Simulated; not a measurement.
# C$_{4}$H$_{10}$O: energy and gradient calculation

- system: C$_{4}$H$_{10}$O, SMILES CCCOC
- method: CASSCF/ANO-RCC-VDZ, RHF, sfX2C

The geometry comes from this level: PBE0-D4/def2-TZVP.

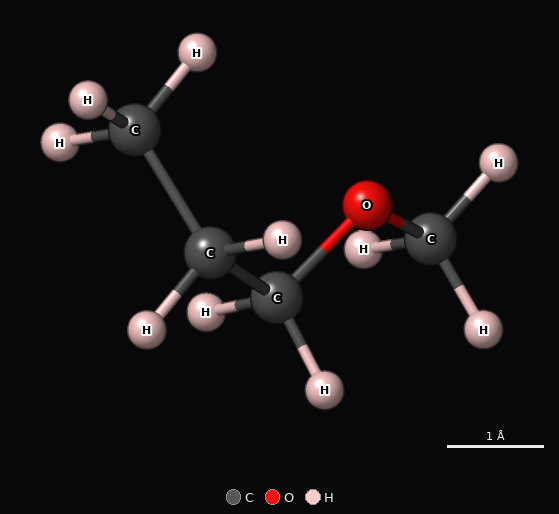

The input geometry (ball-and-stick view, seen at a tilt). Bond lengths as drawn: C–C 1.51 to 1.52 Å, C–H 1.09 to 1.10 Å and C–O 1.40 to 1.41 Å.

### Input
```yaml
crystal:
  periodic: [false, false, false]
  atoms:
    - symbol: C
      position_ang: [-1.590400, -0.737100, -1.038200]
    - symbol: C
      position_ang: [-0.374800, -1.300100, -0.322500]
    - symbol: C
      position_ang: [0.668700, -0.252100, -0.013200]
    - symbol: O
      position_ang: [0.125100, 0.699600, 0.865900]
    - symbol: C
      position_ang: [1.027900, 1.722200, 1.172200]
    - symbol: H
      position_ang: [-1.307900, -0.284600, -1.993300]
    - symbol: H
      position_ang: [-2.325800, -1.517900, -1.244000]
    - symbol: H
      position_ang: [-2.072400, 0.033100, -0.434200]
    - symbol: H
      position_ang: [0.098500, -2.077200, -0.931700]
    - symbol: H
      position_ang: [-0.676600, -1.776600, 0.615800]
    - symbol: H
      position_ang: [1.557900, -0.717300, 0.440900]
    - symbol: H
      position_ang: [0.998400, 0.242400, -0.942500]
    - symbol: H
      position_ang: [0.529400, 2.412500, 1.853400]
    - symbol: H
      position_ang: [1.931600, 1.331000, 1.661600]
    - symbol: H
      position_ang: [1.336500, 2.272200, 0.271500]
basis:
  gaussian: {orbitals: ANO-RCC-VDZ.json}
output: {forces: true}
accuracy: low
correlation:
  active_space: {window: {electrons: 4, orbitals: 6}}
  electrons: all
scf: {lower_state_search: light}
```

Run on 1 thread of Intel Xeon @ 2.50GHz (Skylake/Cascade Lake), 189 GiB of memory available, shared host.

Launched with:
```bash
dft run in.yaml --threads 1 --pin off --max-ram 2610MiB --events-out events.jsonl --progress --plain --runs-dir runs
```

### The program's output
```
Functional definition: HF
  name "HF"
  exchange = exact_x
  correlation = 0
929 factors; integrals over basis functions are off by at most 5.1e-4 eV
mean field evaluation 1: about -6313.8273 eV, gradient 3.4e1 eV
mean field evaluation 2: about -6315.0132 eV, gradient 3.5e1 eV
mean field evaluation 4: about -6318.3319 eV, gradient 4.3e0 eV
mean field evaluation 8: about -6318.4079 eV, gradient 8.4e-2 eV
mean field evaluation 16: about -6318.4079 eV, gradient 2.0e-6 eV
mean field -6318.40792480 eV, -232.1972084657 hartree, gradient 2.0e-6 eV, S^2 0.000000; 0 other end points of the search recorded, 0 dependent functions left out
reference -6318.40792480 eV, -232.1972084657 hartree; 21, 21 occupied and 44, 44 virtual orbitals, 929 factors
state -6320.00882718 eV, -232.2560405432 hartree
the calculation of the forces begins
Total energy: -6320.00882718 eV, -232.2560405432 hartree
Relativity: scalar
Atom 0 at    -1.590400    -0.737100    -1.038200 Å, force    -0.393205     0.213891    -0.225899 eV/Å
Atom 1 at    -0.374800    -1.300100    -0.322500 Å, force     0.118145    -0.552976     0.182555 eV/Å
Atom 2 at     0.668700    -0.252100    -0.013200 Å, force     1.163954    -1.464527    -1.532426 eV/Å
Atom 3 at     0.125100     0.699600     0.865900 Å, force    -1.762502    -0.134746     0.659843 eV/Å
Atom 4 at     1.027900     1.722200     1.172200 Å, force     1.543748     2.134559     0.805843 eV/Å
Atom 5 at    -1.307900    -0.284600    -1.993300 Å, force    -0.040008    -0.073485     0.123916 eV/Å
Atom 6 at    -2.325800    -1.517900    -1.244000 Å, force     0.116225     0.086778     0.036170 eV/Å
Atom 7 at    -2.072400     0.033100    -0.434200 Å, force     0.077680    -0.131058    -0.079325 eV/Å
Atom 8 at     0.098500    -2.077200    -0.931700 Å, force    -0.106831     0.109987     0.066490 eV/Å
Atom 9 at    -0.676600    -1.776600     0.615800 Å, force     0.023002     0.106010    -0.169121 eV/Å
Atom 10 at     1.557900    -0.717300     0.440900 Å, force    -0.300425     0.128177    -0.101307 eV/Å
Atom 11 at     0.998400     0.242400    -0.942500 Å, force    -0.133445    -0.138996     0.295212 eV/Å
Atom 12 at     0.529400     2.412500     1.853400 Å, force     0.117367    -0.200638    -0.185084 eV/Å
Atom 13 at     1.931600     1.331000     1.661600 Å, force    -0.287338     0.079277    -0.117552 eV/Å
Atom 14 at     1.336500     2.272200     0.271500 Å, force    -0.136364    -0.162253     0.240684 eV/Å
Dipole moment:     0.329069     0.017447    -0.129325 e Å
```

### Summary

```csv
quantity,value
outcome,converged
total energy,−232.256041 hartree
SCF energy,−232.197208 hartree
CASSCF energy,−232.256041 hartree
correlation energy,−0.058832 hartree
basis functions,65
largest force,2.755 eV/Å
SCF solution under orbital rotations,stable
wall time,41 s
peak memory,0.31 GiB
```

### Notes

The input asks for low accuracy.
